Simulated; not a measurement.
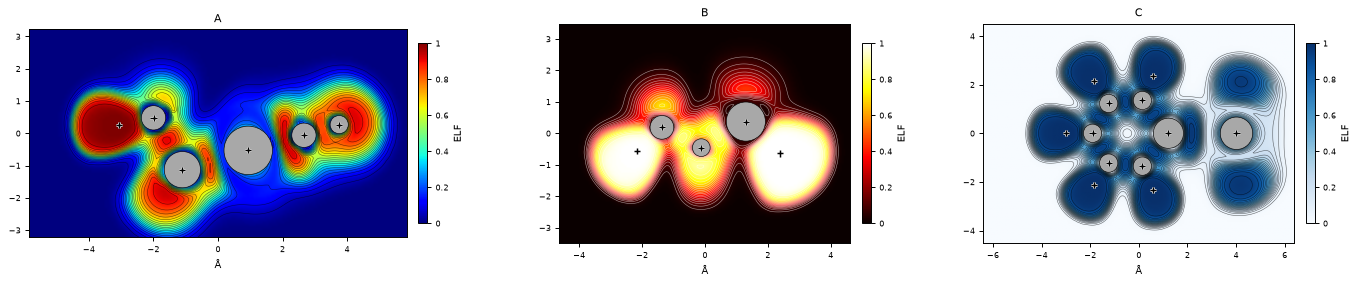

The electron localisation function of 3 systems, each on a plane through atoms (crosses mark nuclei in the plane; grey discs cover the cores).

Level of theory: RKS PBE0-D4/def2-TZVP.

System 1: CH6OSi (Si(OMe)H3), the plane of atoms O2, Si1 and H8. Geometry: PBE0-D4/def2-TZVP.

```xyz
9

Si   -0.3825    0.6131   -1.0999
O    -0.3065    0.5033    0.5365
C     0.3486   -0.5569    1.1919
H    -0.0952   -1.5256    0.9335
H     0.2487   -0.4083    2.2684
H     1.4161   -0.5848    0.9435
H     0.9837    0.6862   -1.6916
H    -1.1420    1.8479   -1.4022
H    -1.0708   -0.5749   -1.6801
```

System 2: C5H8InP, the plane of atoms C6, C7 and H12. Geometry: PBE0-D4/def2-SVP; core potentials replace the inner electrons of In.

```xyz
15

In    1.1529    1.8997   -2.6686
P     0.2223    0.3668   -0.5183
C    -1.2938    0.4732    0.2969
C    -1.6477   -0.3479    1.3632
C    -0.8142   -1.3406    1.8823
C     0.4611   -1.6055    1.3793
C     1.0273   -0.9110    0.3147
H    -2.0005    1.2318   -0.0528
H    -2.6320   -0.2080    1.8210
H    -1.1766   -1.9375    2.7231
H     1.0467   -2.4020    1.8490
H     2.0345   -1.1744   -0.0220
H     2.8257    1.7567   -2.2135
H     0.2581    3.3226   -2.2219
H     0.5362    0.8760   -3.9325
```

System 3: C2H3CuOS (Cu(CO)(SMe)), the plane of atoms Cu1, S4 and C5. Geometry: r2SCAN-D4/def2-SVP.

```xyz
8

Cu    0.4020   -0.9428    0.9864
C     0.4284   -0.9644    2.7744
O     0.4326   -0.9495    3.9164
S     0.3851   -0.9541   -1.1399
C    -0.3058    0.6990   -1.5517
H    -1.3262    0.8251   -1.1612
H    -0.3463    0.7729   -2.6484
H     0.3302    1.5138   -1.1760
```

> Match each panel to its system.

Panel A is system 3, C2H3CuOS: the plane holds Cu, C, O, S and H. C–O (1.14 Å): the ELF peaks at about 0.85 between the atoms: a multiple bond. Panel B is system 1, CH6OSi: the plane holds Si, O, C and H. C–O (1.41 Å): the ELF peaks at about 0.85 between the atoms: a shared but strongly polarised pair. Panel C is system 2, C5H8InP: the plane holds In, P, C and H. C–C (1.39 Å): the ELF peaks at about 0.95 between the atoms: localised, covalent bonding.

Run times: 3 timed runs behind this (PBE0-D4/def2-TZVP single point; inputs of 8 to 15 atoms) needed 1.1 to 3.6 s of wall time each, on 4 threads of various AMD EPYC, Arm Neoverse and Intel Xeon processors. Launch command of the longest: `dft run in.yaml --threads 4 --pin off --events-out ev --progress --plain --max-ram 8704MiB`. The hosts were shared with other jobs. The program was a development build.
